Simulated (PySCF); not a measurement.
# Me2Se: NMR shifts in solvents

Aim: compute the NMR shifts of Me2Se (`C[Se]C`), and see what a dielectric continuum does where one was used.

Programs: PySCF 2.14.0, with density-fitted response routines of our own. Each step states its level of theory. These are calculated values for one molecule, in the gas phase or a continuum, unless marked as measured. Atoms count from 0, in the outputs and in this text.

## Step 1: The molecule as given

9 atoms, charge 0, multiplicity 1; geometry from: PBE0-D3(BJ)/def2-SVP.

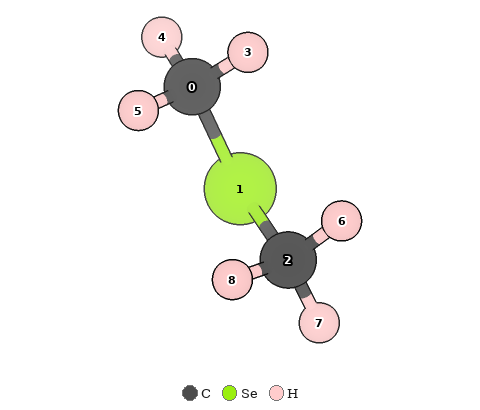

As it starts; carbon dark grey, selenium green, hydrogen pink, atoms numbered.

## Step 2: Nuclear shieldings: PBE0/pcSseg-1 in chloroform

Job settings and geometry (Å):

```
{"job": {"kind": "nmr", "xc": "PBE0", "basis": "pcSseg-1", "solvent": "chloroform", "pop": false}, "charge": 0, "multiplicity": 1}
C      1.449037     0.082049     0.137885
Se     0.053533     0.614751    -1.099752
C     -1.442468    -0.069762    -0.071556
H      1.455068    -1.008740     0.273044
H      2.407647     0.392272    -0.300121
H      1.321920     0.581410     1.108746
H     -1.358623    -1.157477     0.062361
H     -2.355854     0.150583    -0.640830
H     -1.503150     0.426905     0.907092
```

Method: GIAO PBE0/pcSseg-1 NMR shielding, non-relativistic, IEF-PCM chloroform.

The program printed:

```text
coarse grid: 32528 points
cycle   1  E = -2480.6994558075  dE = -1.021e+00  |g| = 6.831e-01  |ddm| = 2.637e+00
cycle   2  E = -2480.7007599839  dE = -1.304e-03  |g| = 4.427e-01  |ddm| = 3.826e-01
cycle   3  E = -2480.7188269786  dE = -1.807e-02  |g| = 1.264e-01  |ddm| = 3.072e-01
cycle   4  E = -2480.7220430187  dE = -3.216e-03  |g| = 2.084e-02  |ddm| = 1.227e-01
cycle   5  E = -2480.7221608213  dE = -1.178e-04  |g| = 2.362e-03  |ddm| = 1.884e-02
cycle   6  E = -2480.7221617154  dE = -8.941e-07  |g| = 5.584e-04  |ddm| = 3.211e-03
final grid: 67728 points
cycle   7  E = -2480.7221601468  dE = -2.581e-08  |g| = 6.081e-04  |ddm| = 1.559e-03
cycle   8  E = -2480.7221601496  dE = -2.734e-09  |g| = 6.866e-04  |ddm| = 1.274e-03
cycle   9  E = -2480.7221601993  dE = -4.977e-08  |g| = 3.816e-05  |ddm| = 5.712e-04
cycle  10  E = -2480.7221601997  dE = -3.970e-10  |g| = 9.846e-06  |ddm| = 4.618e-05
converged SCF energy = -2480.7221601997

GIAO shielding tensors (ppm)
atom      isotropic    diamagn.    paramagn.     s11        s22        s33       span
  0 C      169.066     247.643     -78.577    152.164    167.446    187.589     35.425
  1 Se    1807.198    2998.149   -1190.950   1554.576   1591.071   2275.948    721.371
  2 C      169.048     247.658     -78.610    152.134    167.436    187.576     35.442
  3 H       29.304      29.346      -0.042     23.466     26.794     37.652     14.186
  4 H       29.610      28.269       1.341     23.890     26.171     38.770     14.881
  5 H       29.284      29.303      -0.020     23.426     26.777     37.648     14.223
  6 H       29.296      29.346      -0.050     23.448     26.790     37.649     14.201
  7 H       29.611      28.282       1.329     23.890     26.172     38.770     14.880
  8 H       29.290      29.320      -0.030     23.443     26.782     37.646     14.203
```

Wall time 5.1 s (1 thread, shared host).

The references, computed at this level on geometries of the same kind, shield at (ppm): 1H TMS 31.25, 13C TMS 185.2, 77Se Me2Se 1807. Their shielding less the atom's gives the shift. The references are single molecules in the same continuum. This molecule is itself the reference for 77Se, where its shift is zero by definition. Atoms listed in one row are averaged.

```tsv
atoms	environment	σ (ppm)	δ (ppm)
C0, C2	methyl carbon bonded to Se	169.1	16.1
H3, H4, H5, H6, H7, H8	hydrogen on a methyl carbon bonded to Se	29.40	1.85
Se1	selenium bonded to 2 C	1807	0
```

## Step 3: Nuclear shieldings: PBE0/pcSseg-1 in dimethylsulfoxide

Settings changed since step 2:

```diff
@@ -1,2 +1,2 @@
-{"job": {"kind": "nmr", "xc": "PBE0", "basis": "pcSseg-1", "solvent": "chloroform", "pop": false}, "charge": 0, "multiplicity": 1}
+{"job": {"kind": "nmr", "xc": "PBE0", "basis": "pcSseg-1", "solvent": "dimethylsulfoxide", "pop": false}, "charge": 0, "multiplicity": 1}
 C      1.449037     0.082049     0.137885
```

With the program's defaults for keys left out, this is: GIAO PBE0/pcSseg-1 NMR shielding, non-relativistic, IEF-PCM dimethylsulfoxide.

The program printed:

```text
coarse grid: 32528 points
cycle   1  E = -2480.7009933001  dE = -1.022e+00  |g| = 6.829e-01  |ddm| = 2.637e+00
cycle   2  E = -2480.7020009174  dE = -1.008e-03  |g| = 4.438e-01  |ddm| = 3.808e-01
cycle   3  E = -2480.7203102175  dE = -1.831e-02  |g| = 1.253e-01  |ddm| = 3.085e-01
cycle   4  E = -2480.7234266590  dE = -3.116e-03  |g| = 1.967e-02  |ddm| = 1.189e-01
cycle   5  E = -2480.7235293594  dE = -1.027e-04  |g| = 2.413e-03  |ddm| = 1.719e-02
cycle   6  E = -2480.7235303013  dE = -9.419e-07  |g| = 5.382e-04  |ddm| = 3.287e-03
final grid: 67728 points
cycle   7  E = -2480.7235287436  dE = -2.545e-08  |g| = 5.873e-04  |ddm| = 1.496e-03
cycle   8  E = -2480.7235287467  dE = -3.131e-09  |g| = 6.593e-04  |ddm| = 1.206e-03
cycle   9  E = -2480.7235287910  dE = -4.425e-08  |g| = 3.469e-05  |ddm| = 5.344e-04
cycle  10  E = -2480.7235287913  dE = -3.188e-10  |g| = 8.941e-06  |ddm| = 4.373e-05
converged SCF energy = -2480.7235287913

GIAO shielding tensors (ppm)
atom      isotropic    diamagn.    paramagn.     s11        s22        s33       span
  0 C      169.301     247.664     -78.363    152.051    167.806    188.047     35.996
  1 Se    1821.843    2998.421   -1176.578   1560.485   1615.120   2289.926    729.441
  2 C      169.279     247.679     -78.399    152.016    167.789    188.033     36.017
  3 H       29.249      29.277      -0.028     23.388     26.723     37.636     14.249
  4 H       29.577      28.212       1.364     23.806     26.120     38.805     14.999
  5 H       29.230      29.237      -0.006     23.350     26.707     37.634     14.283
  6 H       29.241      29.277      -0.036     23.370     26.719     37.633     14.262
  7 H       29.577      28.225       1.352     23.806     26.121     38.804     14.998
  8 H       29.237      29.253      -0.016     23.367     26.713     37.631     14.264
```

Run time: 4.9 s. Hardware: 1 thread, shared host.

In short: δ C0 16.2, Se1 0, H3 1.89 ppm (means over like atoms).

## Step 4: Nuclear shieldings: PBE0/pcSseg-1 in water

Settings changed since step 3:

```diff
@@ -1,2 +1,2 @@
-{"job": {"kind": "nmr", "xc": "PBE0", "basis": "pcSseg-1", "solvent": "dimethylsulfoxide", "pop": false}, "charge": 0, "multiplicity": 1}
+{"job": {"kind": "nmr", "xc": "PBE0", "basis": "pcSseg-1", "solvent": "water", "pop": false}, "charge": 0, "multiplicity": 1}
 C      1.449037     0.082049     0.137885
```

With the program's defaults for keys left out, this is: GIAO PBE0/pcSseg-1 NMR shielding, non-relativistic, IEF-PCM water.

The program printed:

```text
coarse grid: 32528 points
cycle   1  E = -2480.7010691571  dE = -1.022e+00  |g| = 6.829e-01  |ddm| = 2.637e+00
cycle   2  E = -2480.7020663421  dE = -9.972e-04  |g| = 4.438e-01  |ddm| = 3.807e-01
cycle   3  E = -2480.7203863645  dE = -1.832e-02  |g| = 1.253e-01  |ddm| = 3.086e-01
cycle   4  E = -2480.7234975724  dE = -3.111e-03  |g| = 1.961e-02  |ddm| = 1.188e-01
cycle   5  E = -2480.7235996366  dE = -1.021e-04  |g| = 2.414e-03  |ddm| = 1.712e-02
cycle   6  E = -2480.7236005797  dE = -9.431e-07  |g| = 5.379e-04  |ddm| = 3.292e-03
final grid: 67728 points
cycle   7  E = -2480.7235990228  dE = -2.552e-08  |g| = 5.869e-04  |ddm| = 1.494e-03
cycle   8  E = -2480.7235990260  dE = -3.164e-09  |g| = 6.586e-04  |ddm| = 1.204e-03
cycle   9  E = -2480.7235990700  dE = -4.406e-08  |g| = 3.452e-05  |ddm| = 5.331e-04
cycle  10  E = -2480.7235990704  dE = -3.452e-10  |g| = 8.884e-06  |ddm| = 4.362e-05
converged SCF energy = -2480.7235990704

GIAO shielding tensors (ppm)
atom      isotropic    diamagn.    paramagn.     s11        s22        s33       span
  0 C      169.313     247.665     -78.352    152.045    167.824    188.070     36.026
  1 Se    1822.590    2998.435   -1175.845   1560.786   1616.348   2290.637    729.851
  2 C      169.291     247.680     -78.389    152.009    167.807    188.056     36.048
  3 H       29.246      29.273      -0.028     23.383     26.719     37.635     14.252
  4 H       29.575      28.210       1.366     23.802     26.118     38.806     15.005
  5 H       29.228      29.233      -0.006     23.346     26.703     37.633     14.286
  6 H       29.238      29.273      -0.036     23.366     26.715     37.632     14.266
  7 H       29.576      28.223       1.353     23.802     26.119     38.806     15.004
  8 H       29.234      29.250      -0.016     23.363     26.709     37.630     14.267
```

Wall time 5.2 s (1 thread, shared host).

In short: δ C0 16.2, Se1 0, H3 1.89 ppm (means over like atoms).

## Step 5: Nuclear shieldings: PBE0/pcSseg-1 in acetonitrile

Settings changed since step 4:

```diff
@@ -1,2 +1,2 @@
-{"job": {"kind": "nmr", "xc": "PBE0", "basis": "pcSseg-1", "solvent": "water", "pop": false}, "charge": 0, "multiplicity": 1}
+{"job": {"kind": "nmr", "xc": "PBE0", "basis": "pcSseg-1", "solvent": "acetonitrile", "pop": false}, "charge": 0, "multiplicity": 1}
 C      1.449037     0.082049     0.137885
```

Method: GIAO PBE0/pcSseg-1 NMR shielding, non-relativistic, IEF-PCM acetonitrile.

The program printed:

```text
coarse grid: 32528 points
cycle   1  E = -2480.7009348996  dE = -1.022e+00  |g| = 6.829e-01  |ddm| = 2.637e+00
cycle   2  E = -2480.7019508248  dE = -1.016e-03  |g| = 4.437e-01  |ddm| = 3.808e-01
cycle   3  E = -2480.7202517858  dE = -1.830e-02  |g| = 1.254e-01  |ddm| = 3.085e-01
cycle   4  E = -2480.7233722413  dE = -3.120e-03  |g| = 1.971e-02  |ddm| = 1.191e-01
cycle   5  E = -2480.7234754378  dE = -1.032e-04  |g| = 2.412e-03  |ddm| = 1.724e-02
cycle   6  E = -2480.7234763788  dE = -9.410e-07  |g| = 5.384e-04  |ddm| = 3.284e-03
final grid: 67728 points
cycle   7  E = -2480.7234748205  dE = -2.541e-08  |g| = 5.876e-04  |ddm| = 1.497e-03
cycle   8  E = -2480.7234748236  dE = -3.075e-09  |g| = 6.600e-04  |ddm| = 1.208e-03
cycle   9  E = -2480.7234748680  dE = -4.441e-08  |g| = 3.482e-05  |ddm| = 5.355e-04
cycle  10  E = -2480.7234748683  dE = -3.120e-10  |g| = 8.985e-06  |ddm| = 4.382e-05
converged SCF energy = -2480.7234748683

GIAO shielding tensors (ppm)
atom      isotropic    diamagn.    paramagn.     s11        s22        s33       span
  0 C      169.292     247.664     -78.371    152.056    167.792    188.029     35.973
  1 Se    1821.269    2998.410   -1177.141   1560.253   1614.175   2289.378    729.125
  2 C      169.270     247.678     -78.408    152.021    167.776    188.015     35.994
  3 H       29.251      29.280      -0.029     23.391     26.726     37.637     14.246
  4 H       29.578      28.214       1.363     23.809     26.122     38.803     14.995
  5 H       29.233      29.239      -0.007     23.353     26.710     37.634     14.281
  6 H       29.243      29.280      -0.037     23.373     26.722     37.633     14.260
  7 H       29.578      28.228       1.351     23.810     26.123     38.803     14.993
  8 H       29.239      29.256      -0.017     23.370     26.715     37.632     14.262
```

It took 5 s on 1 thread, shared host.

This run: δ C0 16.2, Se1 0, H3 1.89 ppm (means over like atoms).

## Step 6: NMR shieldings: PBE0/pcSseg-1 in benzene

Settings changed since step 5:

```diff
@@ -1,2 +1,2 @@
-{"job": {"kind": "nmr", "xc": "PBE0", "basis": "pcSseg-1", "solvent": "acetonitrile", "pop": false}, "charge": 0, "multiplicity": 1}
+{"job": {"kind": "nmr", "xc": "PBE0", "basis": "pcSseg-1", "solvent": "benzene", "pop": false}, "charge": 0, "multiplicity": 1}
 C      1.449037     0.082049     0.137885
```

Level: GIAO PBE0/pcSseg-1 NMR shielding, non-relativistic, IEF-PCM benzene.

The program printed:

```text
coarse grid: 32528 points
cycle   1  E = -2480.6979190388  dE = -1.020e+00  |g| = 6.833e-01  |ddm| = 2.637e+00
cycle   2  E = -2480.6996699996  dE = -1.751e-03  |g| = 4.414e-01  |ddm| = 3.876e-01
cycle   3  E = -2480.7174578810  dE = -1.779e-02  |g| = 1.272e-01  |ddm| = 3.048e-01
cycle   4  E = -2480.7207536509  dE = -3.296e-03  |g| = 2.225e-02  |ddm| = 1.268e-01
cycle   5  E = -2480.7208915609  dE = -1.379e-04  |g| = 2.239e-03  |ddm| = 2.108e-02
cycle   6  E = -2480.7208923488  dE = -7.879e-07  |g| = 6.032e-04  |ddm| = 3.114e-03
final grid: 67728 points
cycle   7  E = -2480.7208907776  dE = -2.768e-08  |g| = 6.534e-04  |ddm| = 1.671e-03
cycle   8  E = -2480.7208907811  dE = -3.508e-09  |g| = 7.348e-04  |ddm| = 1.385e-03
cycle   9  E = -2480.7208908400  dE = -5.893e-08  |g| = 4.178e-05  |ddm| = 6.273e-04
cycle  10  E = -2480.7208908404  dE = -4.402e-10  |g| = 1.030e-05  |ddm| = 4.832e-05
converged SCF energy = -2480.7208908404

GIAO shielding tensors (ppm)
atom      isotropic    diamagn.    paramagn.     s11        s22        s33       span
  0 C      168.839     247.615     -78.777    152.247    167.101    187.167     34.920
  1 Se    1793.436    2997.899   -1204.463   1549.008   1568.552   2262.748    713.740
  2 C      168.823     247.631     -78.807    152.220    167.095    187.154     34.934
  3 H       29.350      29.405      -0.055     23.533     26.854     37.663     14.130
  4 H       29.647      28.328       1.319     23.976     26.224     38.742     14.765
  5 H       29.329      29.362      -0.033     23.491     26.837     37.659     14.168
  6 H       29.341      29.405      -0.063     23.514     26.851     37.660     14.146
  7 H       29.648      28.341       1.307     23.977     26.225     38.742     14.765
  8 H       29.336      29.379      -0.043     23.509     26.842     37.657     14.148
```

Wall time 5.1 s (1 thread, shared host).

Key values: δ C0 16.0, Se1 0, H3 1.81 ppm (means over like atoms).

## Step 7: Shielding tensors: PBE0/pcSseg-1 in methanol

Settings changed since step 6:

```diff
@@ -1,2 +1,2 @@
-{"job": {"kind": "nmr", "xc": "PBE0", "basis": "pcSseg-1", "solvent": "benzene", "pop": false}, "charge": 0, "multiplicity": 1}
+{"job": {"kind": "nmr", "xc": "PBE0", "basis": "pcSseg-1", "solvent": "methanol", "pop": false}, "charge": 0, "multiplicity": 1}
 C      1.449037     0.082049     0.137885
```

With the program's defaults for keys left out, this is: GIAO PBE0/pcSseg-1 NMR shielding, non-relativistic, IEF-PCM methanol.

The program printed:

```text
coarse grid: 32528 points
cycle   1  E = -2480.7009118537  dE = -1.022e+00  |g| = 6.829e-01  |ddm| = 2.637e+00
cycle   2  E = -2480.7019311233  dE = -1.019e-03  |g| = 4.437e-01  |ddm| = 3.808e-01
cycle   3  E = -2480.7202287734  dE = -1.830e-02  |g| = 1.254e-01  |ddm| = 3.085e-01
cycle   4  E = -2480.7233508091  dE = -3.122e-03  |g| = 1.972e-02  |ddm| = 1.191e-01
cycle   5  E = -2480.7234542031  dE = -1.034e-04  |g| = 2.412e-03  |ddm| = 1.726e-02
cycle   6  E = -2480.7234551436  dE = -9.406e-07  |g| = 5.385e-04  |ddm| = 3.283e-03
final grid: 67728 points
cycle   7  E = -2480.7234535851  dE = -2.540e-08  |g| = 5.877e-04  |ddm| = 1.498e-03
cycle   8  E = -2480.7234535881  dE = -3.080e-09  |g| = 6.602e-04  |ddm| = 1.209e-03
cycle   9  E = -2480.7234536326  dE = -4.445e-08  |g| = 3.487e-05  |ddm| = 5.359e-04
cycle  10  E = -2480.7234536329  dE = -3.270e-10  |g| = 9.002e-06  |ddm| = 4.386e-05
converged SCF energy = -2480.7234536329

GIAO shielding tensors (ppm)
atom      isotropic    diamagn.    paramagn.     s11        s22        s33       span
  0 C      169.289     247.663     -78.375    152.058    167.787    188.022     35.964
  1 Se    1821.045    2998.406   -1177.361   1560.164   1613.806   2289.165    729.001
  2 C      169.267     247.678     -78.411    152.023    167.770    188.008     35.985
  3 H       29.252      29.281      -0.029     23.392     26.727     37.637     14.245
  4 H       29.578      28.215       1.363     23.810     26.123     38.803     14.993
  5 H       29.233      29.240      -0.007     23.355     26.711     37.634     14.280
  6 H       29.244      29.281      -0.037     23.375     26.723     37.634     14.259
  7 H       29.579      28.228       1.351     23.811     26.124     38.802     14.991
  8 H       29.240      29.257      -0.017     23.371     26.717     37.632     14.261
```

Wall time 4.9 s (1 thread, shared host).

This run: δ C0 16.2, Se1 0, H3 1.89 ppm (means over like atoms).

## Step 8: Nuclear shieldings: PBE0/pcSseg-1 in cyclohexane

Settings changed since step 7:

```diff
@@ -1,2 +1,2 @@
-{"job": {"kind": "nmr", "xc": "PBE0", "basis": "pcSseg-1", "solvent": "methanol", "pop": false}, "charge": 0, "multiplicity": 1}
+{"job": {"kind": "nmr", "xc": "PBE0", "basis": "pcSseg-1", "solvent": "cyclohexane", "pop": false}, "charge": 0, "multiplicity": 1}
 C      1.449037     0.082049     0.137885
```

With the program's defaults for keys left out, this is: GIAO PBE0/pcSseg-1 NMR shielding, non-relativistic, IEF-PCM cyclohexane.

The program printed:

```text
coarse grid: 32528 points
cycle   1  E = -2480.6975848757  dE = -1.019e+00  |g| = 6.834e-01  |ddm| = 2.637e+00
cycle   2  E = -2480.6994508220  dE = -1.866e-03  |g| = 4.411e-01  |ddm| = 3.892e-01
cycle   3  E = -2480.7171752555  dE = -1.772e-02  |g| = 1.273e-01  |ddm| = 3.041e-01
cycle   4  E = -2480.7204845423  dE = -3.309e-03  |g| = 2.260e-02  |ddm| = 1.277e-01
cycle   5  E = -2480.7206276226  dE = -1.431e-04  |g| = 2.202e-03  |ddm| = 2.166e-02
cycle   6  E = -2480.7206283798  dE = -7.572e-07  |g| = 6.153e-04  |ddm| = 3.086e-03
final grid: 67728 points
cycle   7  E = -2480.7206268085  dE = -2.798e-08  |g| = 6.661e-04  |ddm| = 1.700e-03
cycle   8  E = -2480.7206268123  dE = -3.782e-09  |g| = 7.479e-04  |ddm| = 1.414e-03
cycle   9  E = -2480.7206268738  dE = -6.149e-08  |g| = 4.253e-05  |ddm| = 6.418e-04
cycle  10  E = -2480.7206268743  dE = -4.752e-10  |g| = 1.034e-05  |ddm| = 4.869e-05
converged SCF energy = -2480.7206268743

GIAO shielding tensors (ppm)
atom      isotropic    diamagn.    paramagn.     s11        s22        s33       span
  0 C      168.790     247.608     -78.818    152.262    167.028    187.080     34.818
  1 Se    1790.554    2997.847   -1207.293   1547.841   1563.846   2259.975    712.135
  2 C      168.775     247.624     -78.849    152.235    167.023    187.066     34.831
  3 H       29.359      29.417      -0.058     23.546     26.866     37.665     14.119
  4 H       29.656      28.341       1.315     23.995     26.236     38.736     14.741
  5 H       29.338      29.374      -0.036     23.504     26.849     37.661     14.157
  6 H       29.350      29.416      -0.066     23.527     26.863     37.662     14.134
  7 H       29.657      28.354       1.303     23.996     26.237     38.736     14.740
  8 H       29.345      29.391      -0.046     23.522     26.854     37.659     14.137
```

Wall time 5.4 s (1 thread, shared host).

This run: δ C0 16.0, Se1 0, H3 1.81 ppm (means over like atoms).

## Step 9: NMR shieldings: PBE0/pcSseg-1 in tetrahydrofuran

Settings changed since step 8:

```diff
@@ -1,2 +1,2 @@
-{"job": {"kind": "nmr", "xc": "PBE0", "basis": "pcSseg-1", "solvent": "cyclohexane", "pop": false}, "charge": 0, "multiplicity": 1}
+{"job": {"kind": "nmr", "xc": "PBE0", "basis": "pcSseg-1", "solvent": "tetrahydrofuran", "pop": false}, "charge": 0, "multiplicity": 1}
 C      1.449037     0.082049     0.137885
```

Method: GIAO PBE0/pcSseg-1 NMR shielding, non-relativistic, IEF-PCM tetrahydrofuran.

The program printed:

```text
coarse grid: 32528 points
cycle   1  E = -2480.7000487618  dE = -1.022e+00  |g| = 6.830e-01  |ddm| = 2.637e+00
cycle   2  E = -2480.7012197369  dE = -1.171e-03  |g| = 4.431e-01  |ddm| = 3.815e-01
cycle   3  E = -2480.7193855125  dE = -1.817e-02  |g| = 1.260e-01  |ddm| = 3.079e-01
cycle   4  E = -2480.7225648706  dE = -3.179e-03  |g| = 2.036e-02  |ddm| = 1.212e-01
cycle   5  E = -2480.7226763229  dE = -1.115e-04  |g| = 2.389e-03  |ddm| = 1.814e-02
cycle   6  E = -2480.7226772417  dE = -9.188e-07  |g| = 5.473e-04  |ddm| = 3.239e-03
final grid: 67728 points
cycle   7  E = -2480.7226756761  dE = -2.536e-08  |g| = 5.971e-04  |ddm| = 1.528e-03
cycle   8  E = -2480.7226756788  dE = -2.753e-09  |g| = 6.736e-04  |ddm| = 1.242e-03
cycle   9  E = -2480.7226757261  dE = -4.725e-08  |g| = 3.680e-05  |ddm| = 5.548e-04
cycle  10  E = -2480.7226757264  dE = -3.629e-10  |g| = 9.551e-06  |ddm| = 4.524e-05
converged SCF energy = -2480.7226757264

GIAO shielding tensors (ppm)
atom      isotropic    diamagn.    paramagn.     s11        s22        s33       span
  0 C      169.156     247.652     -78.496    152.124    167.583    187.761     35.637
  1 Se    1812.741    2998.251   -1185.510   1556.815   1600.161   2281.245    724.430
  2 C      169.137     247.667     -78.530    152.092    167.571    187.748     35.656
  3 H       29.284      29.321      -0.037     23.437     26.768     37.647     14.209
  4 H       29.597      28.247       1.350     23.857     26.151     38.783     14.926
  5 H       29.264      29.279      -0.015     23.398     26.751     37.643     14.245
  6 H       29.276      29.320      -0.045     23.419     26.764     37.643     14.224
  7 H       29.597      28.260       1.337     23.858     26.152     38.783     14.925
  8 H       29.271      29.295      -0.025     23.415     26.757     37.641     14.226
```

Wall time 6 s (1 thread, shared host).

In short: δ C0 16.1, Se1 0, H3 1.86 ppm (means over like atoms).

(Part 1 of 2 ends here.)
